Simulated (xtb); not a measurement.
# CH6B2FN (SMILES BN(C)BF): GFN0-xTB

What is the vertical singlet–triplet gap of CH6B2FN at GFN0-xTB? 

The calculation is run with xtb 6.7.1.

16 further runs of the same task are left out: 16 set aside as unsound or not needed.

## 1. The structure to begin with

The species is CH6B2FN (11 atoms), meant as a singlet with charge 0. SMILES: `BN(C)BF`. The coordinates come from a GFN2-xTB relaxation. This is one conformer, not always the lowest.

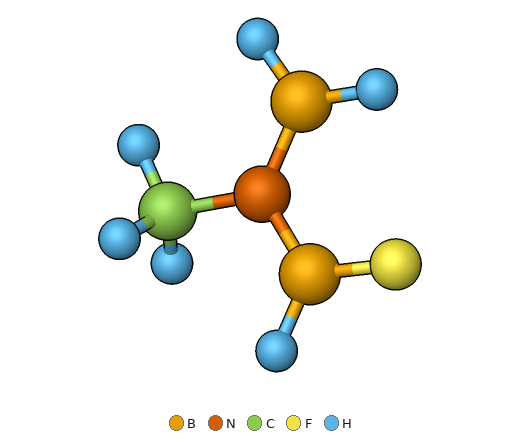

Viewed from a chosen angle; boron amber, nitrogen orange, carbon green, fluorine yellow, hydrogen blue.

## 2. Energy and forces at GFN0-xTB

coord

```
$coord
     -0.161666069962      2.120216020046      1.907678522810  b
     -0.203731373496      0.189256071381      0.067954551442  n
      1.988577698205     -1.456374129727     -0.269815096074  c
     -2.307998105050     -0.267301760328     -1.530810441776  b
     -4.362886292969      1.139845003852     -1.331198671231  f
     -1.928352126613      3.415793353829      2.145878500819  h
      1.646008146333      2.381773012956      3.157033155584  h
      1.462912582118     -3.425563237893      0.040213371932  h
      2.729029085617     -1.281612257721     -2.186110770012  h
      3.466513603014     -0.945052034925      1.062592999877  h
     -2.328426044458     -1.870961144208     -3.063435020631  h
$end
```

The run is started by

```bash
xtb coord --grad --json --gfn 0 > coord.out 2> xtb.err
```

Log:

```text
* xtb version 6.7.1
[...]
          :  # basis functions                  32          :
[...]
          :  # electrons                        28          :
[...]
 Zeroth order Hamiltonian       ...        0 min,  0.000 sec ( 13.170%)
[...]
         ::                     SUMMARY                     ::
         :::::::::::::::::::::::::::::::::::::::::::::::::::::
         :: total energy             -15.063997753821 Eh    ::
         :: gradient norm              0.034783417822 Eh/a0 ::
         :: HOMO-LUMO gap              5.170468992843 eV    ::
         ::.................................................::
         :: H0 energy                -15.149271172151 Eh    ::
         :: repulsion energy           0.179780223980 Eh    ::
         :: electrostat energy        -0.051091254393 Eh    ::
         :: -> Gsolv                   0.000000000000 Eh    ::
         ::    -> Gsasa                0.000000000000 Eh    ::
         ::    -> Gshift               0.000000000000 Eh    ::
         :: dispersion energy         -0.002379751712 Eh    ::
         :: short-range corr.         -0.041035799546 Eh    ::
         :: add. restraining           0.000000000000 Eh    ::
         :: total charge               0.000000000000 e     ::
         :::::::::::::::::::::::::::::::::::::::::::::::::::::
[...]
        14        2.0000           -0.4360480             -11.8655 (HOMO)
        15                         -0.2460367              -6.6950 (LUMO)
[...]
     #   Z          covCN         q      C6AA      α(0)
     1   5          2.738    -0.006    36.839     9.907
     2   7          2.587    -0.461    30.085     8.211
     3   6          3.699    -0.030    23.769     7.053
     4   5          2.523     0.142    34.181     9.778
     5   9          0.722    -0.212    11.420     3.894
     6   1          0.940     0.129     1.542     1.941
     7   1          0.939     0.091     1.871     2.138
     8   1          0.924     0.086     1.918     2.166
     9   1          0.924     0.086     1.917     2.165
    10   1          0.925     0.083     1.948     2.183
    11   1          0.938     0.092     1.861     2.133
[...]
          | TOTAL ENERGY              -15.063997753821 Eh   |
          | GRADIENT NORM               0.034783417822 Eh/α |
          | HOMO-LUMO GAP               5.170468992843 eV   |
           -------------------------------------------------
[...]
```

Standard error:

```text
normal termination of xtb
```

Wall time 0.029 s (1 thread of Arm Neoverse N1, shared host).

## 3. The triplet at the same level

in.coord

```
$coord angs
    -0.0855500     1.1219700     1.0095000  B
    -0.1078100     0.1001500     0.0359600  N
     1.0523100    -0.7706800    -0.1427800  C
    -1.2213400    -0.1414500    -0.8100700  B
    -2.3087400     0.6031800    -0.7044400  F
    -1.0204400     1.8075600     1.1355500  H
     0.8710300     1.2603800     1.6706300  H
     0.7741400    -1.8127300     0.0212800  H
     1.4441400    -0.6782000    -1.1568400  H
     1.8344000    -0.5001000     0.5623000  H
    -1.2321500    -0.9900700    -1.6211000  H
$end
```

The run is started by

```bash
xtb --gfn 0 --json -u 2 --grad -- in.coord | tee xtb.out
```

Log:

```text
* xtb version 6.7.1
[...]
          :  # basis functions                  32          :
[...]
          :  # electrons                        28          :
[...]
 Zeroth order Hamiltonian       ...        0 min,  0.000 sec ( 13.396%)
[...]
         ::                     SUMMARY                     ::
         :::::::::::::::::::::::::::::::::::::::::::::::::::::
         :: total energy             -14.874879639128 Eh    ::
         :: gradient norm              0.070800137820 Eh/a0 ::
         :: HOMO-LUMO gap              1.534714443058 eV    ::
         ::.................................................::
         :: H0 energy                -14.960153057464 Eh    ::
         :: repulsion energy           0.179780223985 Eh    ::
         :: electrostat energy        -0.051091254393 Eh    ::
         :: -> Gsolv                   0.000000000000 Eh    ::
         ::    -> Gsasa                0.000000000000 Eh    ::
         ::    -> Gshift               0.000000000000 Eh    ::
         :: dispersion energy         -0.002379751712 Eh    ::
         :: short-range corr.         -0.041035799545 Eh    ::
         :: add. restraining           0.000000000000 Eh    ::
         :: total charge              -0.000000000000 e     ::
         :::::::::::::::::::::::::::::::::::::::::::::::::::::
[...]
        15        1.0000           -0.2460367              -6.6950 (HOMO)
        16                         -0.1896370              -5.1603 (LUMO)
[...]
     #   Z          covCN         q      C6AA      α(0)
     1   5          2.738    -0.006    36.839     9.907
     2   7          2.587    -0.461    30.085     8.211
     3   6          3.699    -0.030    23.769     7.053
     4   5          2.523     0.142    34.181     9.778
     5   9          0.722    -0.212    11.420     3.894
     6   1          0.940     0.129     1.542     1.941
     7   1          0.939     0.091     1.871     2.138
     8   1          0.924     0.086     1.918     2.166
     9   1          0.924     0.086     1.917     2.165
    10   1          0.925     0.083     1.948     2.183
    11   1          0.938     0.092     1.861     2.133
[...]
          | TOTAL ENERGY              -14.874879639128 Eh   |
          | GRADIENT NORM               0.070800137820 Eh/α |
          | HOMO-LUMO GAP               1.534714443058 eV   |
           -------------------------------------------------
[...]
```

Standard error:

```text
normal termination of xtb
```

It took 0.03 s on 1 thread of Arm Neoverse N1, shared host.

## 4. Summary of results

Level: GFN0-xTB.

```
                                        quantity         value
                           singlet: total energy  -15.06400 Eh
                          singlet: dipole moment        2.45 D
                            singlet: HOMO energy     -11.87 eV
                            singlet: LUMO energy      -6.70 eV
                          singlet: HOMO–LUMO gap       5.17 eV
                      singlet: dispersion energy  -6.25 kJ/mol
               singlet: largest force on an atom    1.268 eV/Å
         singlet: mean polarisability (D4 model)    51.6 bohr³
                           triplet: total energy  -14.87488 Eh
                          triplet: dipole moment        6.24 D
            triplet: HOMO energy (partly filled)      -6.70 eV
                            triplet: LUMO energy      -5.16 eV
                      triplet: dispersion energy  -6.25 kJ/mol
               triplet: largest force on an atom    1.989 eV/Å
         triplet: mean polarisability (D4 model)    51.6 bohr³
vertical energy of the triplet above the singlet      5.146 eV
```

What this shows: The method runs without spin polarisation, so open shells lack the exchange term that lowers high spin: such gaps come out too high and can have the wrong sign. The largest force (singlet) is 1.27 eV/Å: the shape isn't a stationary point for this species at this level. At this shape the triplet lies 5.15 eV (497 kJ/mol) above the singlet.
